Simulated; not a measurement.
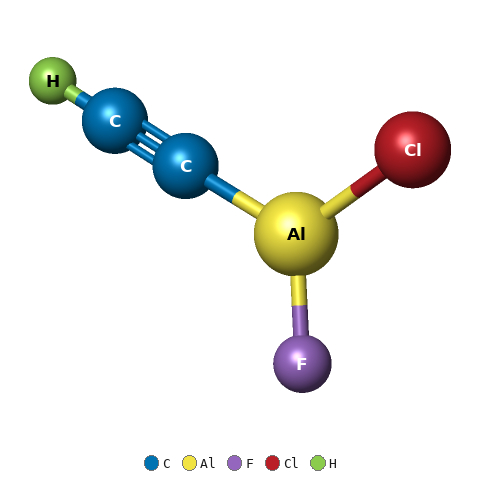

The picture shows the input geometry.

Input file:

```yaml
crystal:
  periodic: [false, false, false]
  atoms:
    - {symbol: C, position_ang: [0.079239, 0.550260, 1.791593]}
    - {symbol: C, position_ang: [0.021281, 0.146083, 0.654163]}
    - {symbol: Al, position_ang: [-0.061928, -0.456303, -1.122723]}
    - {symbol: F, position_ang: [-0.437778, -2.016680, -1.442055]}
    - {symbol: Cl, position_ang: [0.311390, 0.805284, -2.722941]}
    - {symbol: H, position_ang: [0.129995, 0.907356, 2.795764]}
basis:
  gaussian: {orbitals: def2-SVP}
hamiltonian: {xc: {name: r2SCAN}, dispersion: rvv10}
md: {timestep: 0.5 fs, n_steps: 50, ensemble: nvt_nose_hoover, temperature: 300, initial_velocities: maxwell_boltzmann, seed: 458}
```

Command:

```sh
dft run in.yaml --threads 2 --pin off --events-out ev --progress --plain --max-ram 32768MiB --backend cpu
```

Result (its end):

```
mean field -23913.15549164 eV, -878.7922553987 hartree, gradient 2.4e-5 eV, S^2 0.000000; 0 other end points of the search recorded, 0 dependent functions left out
the calculation of the forces begins
reference -23913.15550230 eV, -878.7922557906 hartree; 26, 26 occupied and 57, 57 virtual orbitals, 910 factors
md step    48: t =    24.00 fs  T =   196.5 K  F+E_penalty+E_count = -23913.15549164 eV  E_kin = 0.101589 eV  conserved = -23913.05539632 eV  (32 SCF iters)
these checks for a lower state are left out or cut short: starts, cluster_reference, orbital_swaps, neighbouring_geometries, increment
910 factors; their error is unknown
mean field -23913.16485314 eV, -878.7925994277 hartree, gradient 2.4e-5 eV, S^2 0.000000; 0 other end points of the search recorded, 0 dependent functions left out
the calculation of the forces begins
reference -23913.16486380 eV, -878.7925998195 hartree; 26, 26 occupied and 57, 57 virtual orbitals, 910 factors
md step    49: t =    24.50 fs  T =   214.3 K  F+E_penalty+E_count = -23913.16485314 eV  E_kin = 0.110779 eV  conserved = -23913.05564984 eV  (31 SCF iters)
these checks for a lower state are left out or cut short: starts, cluster_reference, orbital_swaps, neighbouring_geometries, increment
910 factors; their error is unknown
mean field -23913.16704531 eV, -878.7926799883 hartree, gradient 2.4e-5 eV, S^2 0.000000; 0 other end points of the search recorded, 0 dependent functions left out
the calculation of the forces begins
reference -23913.16705597 eV, -878.7926803802 hartree; 26, 26 occupied and 57, 57 virtual orbitals, 910 factors
910 factors; their error is unknown
mean field -23913.16704531 eV, -878.7926799883 hartree, gradient 2.3e-5 eV, S^2 0.000000; 1 other end points of the search recorded, 0 dependent functions left out
the calculation of the forces begins
reference -23913.16705597 eV, -878.7926803802 hartree; 26, 26 occupied and 57, 57 virtual orbitals, 910 factors
md step    50: t =    25.00 fs  T =   218.5 K  F+E_penalty+E_count = -23913.16704531 eV  E_kin = 0.112959 eV  conserved = -23913.05574992 eV  (28 SCF iters)
Total energy: -23913.16705597 eV, -878.7926803802 hartree
Atom 0 at     0.087279     0.677006     1.798976 Å, force    -0.090158    -1.005476    -1.306019 eV/Å
Atom 1 at     0.008656     0.045101     0.732859 Å, force     0.191031     1.033317     0.872342 eV/Å
Atom 2 at    -0.035805    -0.471982    -1.095767 Å, force    -0.277438    -0.442218    -0.156223 eV/Å
Atom 3 at    -0.459287    -2.032377    -1.529949 Å, force     0.184371     0.481174     0.221271 eV/Å
Atom 4 at     0.303820     0.809761    -2.724488 Å, force     0.013284    -0.104868     0.340166 eV/Å
Atom 5 at     0.157000     1.158449     2.759521 Å, force    -0.021089     0.038071     0.028463 eV/Å
Dipole moment:     0.086686     0.264715     0.451480 e Å
```

The calculation finished and met its thresholds.

Run time: the run behind this (6 atoms in its input) took 4.9 min of wall time on 2 threads (processor not recorded). The program was a development build.
